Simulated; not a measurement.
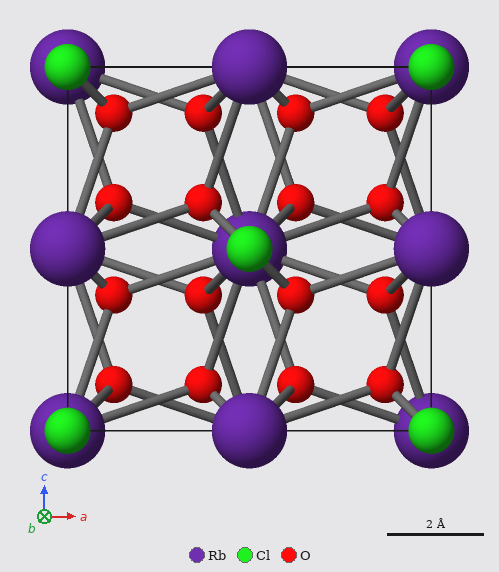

Solid RbClO4 (set up in F-43m) (coarse preliminary run), before the relaxation. A ball-and-stick model of the conventional cell (4 times the calculation's cell), seen along the b axis. Lengths and directions refer to the drawn axes.

Level of theory: DFT PBEsol, scalar-relativistic, plane waves, PAW.

The input:
```yaml
crystal:
  lattice:
    - [0.0, 3.825, 3.825]
    - [3.825, 0.0, 3.825]
    - [3.825, 3.825, 0.0]
  atoms:
    - { symbol: Rb, position: [0.5, 0.5, 0.5] }
    - { symbol: Cl, position: [0.0, 0.0, 0.0] }
    - { symbol: O, position: [0.127, 0.127, 0.127] }
    - { symbol: O, position: [0.619, 0.127, 0.127] }
    - { symbol: O, position: [0.127, 0.127, 0.619] }
    - { symbol: O, position: [0.127, 0.619, 0.127] }
basis:
  ecutwfc: 420
kpoints:
  mp_grid: { grid: [4, 4, 4] }
hamiltonian:
  xc: pbesol
scf:
  occupations: { method: gaussian, width: 0.1 }
output:
  forces: true
  stress: true
  eigenvalues: true
relax:
  adjacent_minimum: "off"
  f_tol: 0.05
  max_steps: 80
  cell: { stress_tol: 0.5 }
```

Run as
```bash
dft run input.yaml --threads 1 --pin off --max-ram 2560MiB --backend cpu --events-out ev --progress --plain --runs-dir out
```

Where does the relaxation end?

Answer. The largest moves relative to the cell, 0.22 Å, are those of O3, O4, O5 and O6. O3 goes along [−1 1 −1]. Rb and Cl stay in place. The drawn cell changes as follows: a = b = c 7.650 → 7.646 Å (−0.1 %); the volume changes by −0.2 %. Among the contacts that change: Cl2–O3 1.683 → 1.459 Å, Rb1–O3 3.167 → 3.210 Å. Among the angles between lasting bonds that change: Rb1–O4–Cl2 99.6° → 103.5°, Rb1–O4–Rb1 117.3° → 114.7°. The space group stays F-43m (No. 216). After 6 accepted moves (7 points after the start) the energy has fallen by 496 meV per atom. Largest force component: 2.9 eV/Å at the start, 0.00022 eV/Å at the end. Pressure: −14.49 GPa at the start and −0.04 GPa at the end. The SCF was repeated once at an unchanged geometry on a basis and grid sized afresh for the cell, which shifted the energy by 0.1 meV per atom at most. Cost: 17 s on 1 thread of Intel(R) Xeon(R) Platinum 8124M CPU @ 3.00GHz (Skylake/Cascade Lake), with other jobs on the host, peak memory 0.4 GiB.

The end point in the same view:

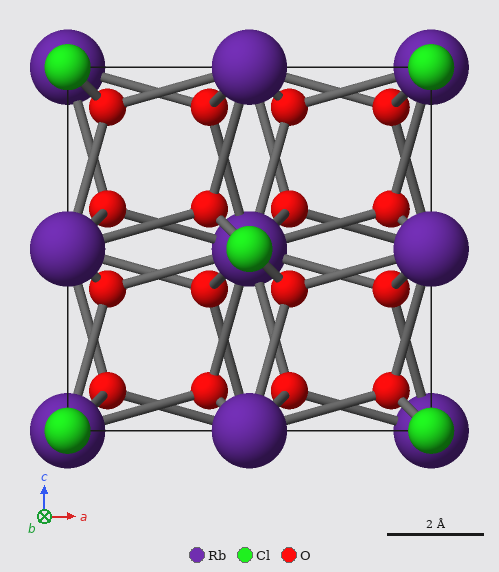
